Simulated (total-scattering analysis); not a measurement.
# Pair distribution function of liquid CsBr

The sample is liquid CsBr at 950 K, 56 atoms in a periodic box. The method: ab initio molecular dynamics, DFT, PBE, plane waves, PAW, Langevin thermostat, no spin, fixed volume, run in the unnamed code. The density is 3.25 g/cm³, the mean pressure 1.2 GPa. All curves are averages over 0.9 ps. That is long enough for bond lengths and angles, too short for slow changes of the network. It starts from the last frame of a classical run.

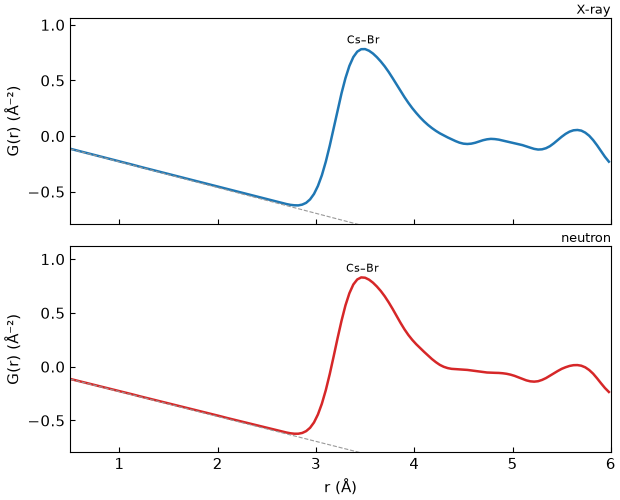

In the X-ray curve the peak at 3.48 Å comes mainly from Cs–Br pairs. In the neutron curve the peak at 3.47 Å comes mainly from Cs–Br pairs. X-rays bring out Cs–Cs (37 % of their weight at Q = 0, 20 % for neutrons), neutrons Br–Br (31 % against 15 %). Each Cs has 5.8 Br neighbours up to 5.12 Å, the first minimum of that pair's own function. The dashed line is −4πρ₀r, with 0.0184 atoms per Å³; G(r) runs along it at small r, where there are no pairs. The curves include the broadening of a measurement up to Q = 20 Å⁻¹ with a Lorch window.

Unless a measurement is named, the values are calculated.

Cost of the run (unnamed code, dynamics of 314 steps, PBE, CsBr, 56 atoms, k-mesh 1×1×1, cutoff 420 eV): 1.5 h of wall time on 4 threads of Arm Neoverse V1, shared host.
